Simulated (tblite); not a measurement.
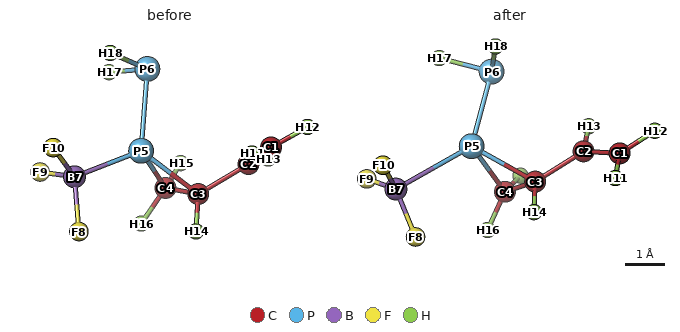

The structure of C$_{4}$H$_{8}$BF$_{3}$P$_{2}$ before (left) and after (right) a relaxation, at one scale.

Style: ball-and-stick. Shown face on.

These are results of GFN2-xTB geometry optimisation, gas phase (tblite), not measurements. 

> What changed between the two?

The atom that moves furthest after the best rigid fit is H18 (1.23 Å). By element the largest moves are H 1.23 Å, P 0.62 Å, B 0.57 Å, F 0.52 Å, C 0.40 Å. Among the contacts that change: P5–B7 1.886 → 2.322 Å, B7–F8 1.461 → 1.331 Å, B7–F10 1.455 → 1.326 Å, P6–H18 1.448 → 1.397 Å. Bond angles that change, for instance: P6–P5–B7 117.6° → 136.7°, C3–P5–P6 119.0° → 104.5°, P5–B7–F8 109.2° → 98.1°. Groups turn about P5–P6 by about 55°, C2–C3 by about 50°, P5–B7 by about 20°. After 125 geometry steps the energy has fallen by 1.122 eV.

The GFN2-xTB geometry optimisation behind this (18 atoms in its input) took 1.1 s on one thread of Arm Neoverse V2, with a peak memory of 0.18 GiB. The host was shared, so the time is rough.
